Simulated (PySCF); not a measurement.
C4H3F2NO

The calculation's input:

```
{"job": {"xc": "B3LYP", "basis": "pcSseg-1", "solvent": "benzene", "kind": "nmr", "pop": true}, "charge": 0, "multiplicity": 1}
N      2.294787     0.094812    -0.956971
C      1.721610    -0.371169     0.174121
O      2.315119    -0.911466     1.075019
C      0.281151    -0.156126     0.207950
C     -0.904020    -0.045612     0.371774
C     -2.345279     0.140053     0.467608
F     -2.670940     1.454741     0.391966
F     -2.982740    -0.473026    -0.560931
H      3.289704    -0.007966    -1.072202
H      1.759406     0.538963    -1.681753
H     -2.753374    -0.260534     1.411520
```

Launched as:

```sh
OMP_NUM_THREADS=1 python ens_run.py task.json out
```

Geometry: GFN2-xTB.

Level of theory: B3LYP/pcSseg-1, SCF density, in a benzene solvent model, non-relativistic (PySCF).

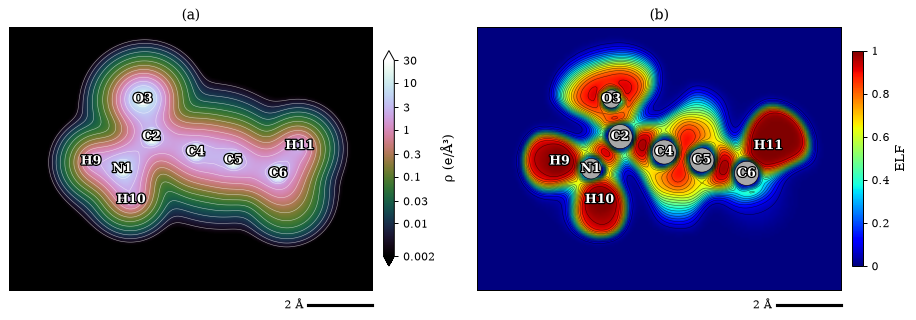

Figure 1. (a) electron density; (b) ELF on the plane of atoms H9, N1 and H10. Grey discs cover the atomic cores in the ELF map.

Interpret the plot.

The section cuts through N, C, O and H sites.
C–C (1.20 Å): ρ is about 2.8 e/Å³ halfway; the ELF peaks at about 0.85 between the atoms: a multiple bond.
C–O (1.21 Å): the density is about 3.3 e/Å³ at the midpoint; the ELF peaks at about 0.85 between the atoms (a multiple bond).
C–N (1.35 Å): the density is about 2.4 e/Å³ at the midpoint; the ELF peaks at about 0.90 between the atoms, as expected for localised, covalent bonding.
N–H (1.00 Å): the density is about 2.9 e/Å³ at the midpoint; the ELF climbs to about 1 towards the hydrogen, as it does in any bond to H: a covalent bond by its length.
C–H (1.10 Å): the density is about 2.2 e/Å³ at the midpoint; the ELF climbs to about 1 towards the hydrogen; an ordinary covalent bond to hydrogen.
The ELF also peaks beside O3, away from the bonds: lone-pair regions.

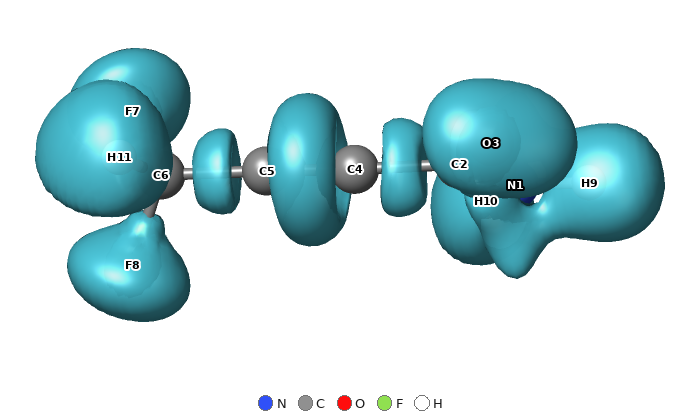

Figure 2. Isosurface of the electron localisation function at 0.75 (cyan), seen from one side. Core shells and regions of very low density are left out.

Identify the bonds, lone pairs and shells in this picture.

The ELF exceeds this value in three regions between bonded C–C atoms (shared pairs), one region around a hydrogen nucleus, two regions on F in which the atom's valence shell and bonds are merged, one region on O in which the atom's valence shell and bonds are merged and one joined region spread over several atoms (H, N), in which their bonds and any lone pairs are merged.

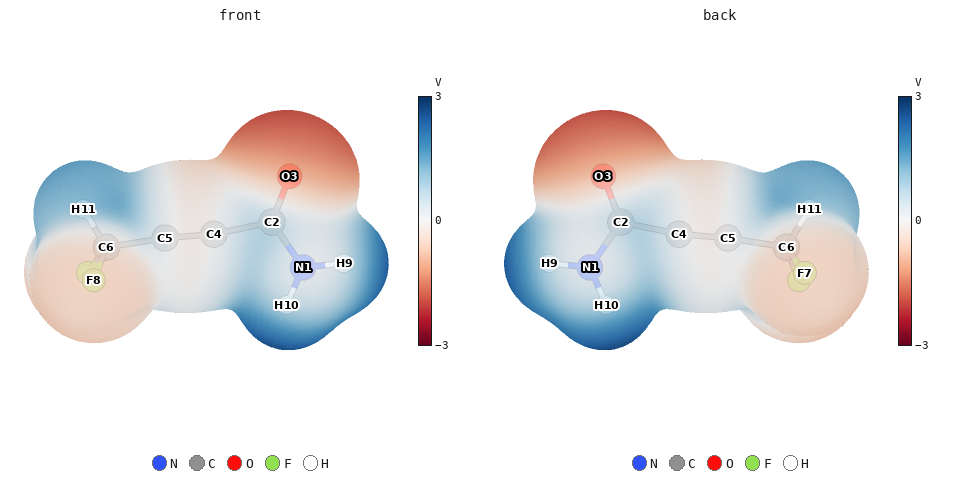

Figure 3. The molecular electrostatic potential painted on the density surface at 0.002 e/bohr³, seen from the front and from behind; the colour scale runs from red (negative) to blue (positive).

Which sites attract a positive test charge, and which a negative one?

A positive charge is drawn to the negative regions and a negative charge to the positive ones. The most negative region (about −1.9 V) lies over O3, the most positive (about +2.6 V) over H10. O3 is a likely acceptor of a hydrogen bond.

How polar is the molecule by this calculation?

Its dipole moment is 2.68 D.

The B3LYP/pcSseg-1 NMR shielding run behind this (11 atoms in its input) took 17 s (wall time) on one thread of Arm Neoverse V2, with a peak memory of 0.71 GiB. The host was shared with other jobs.
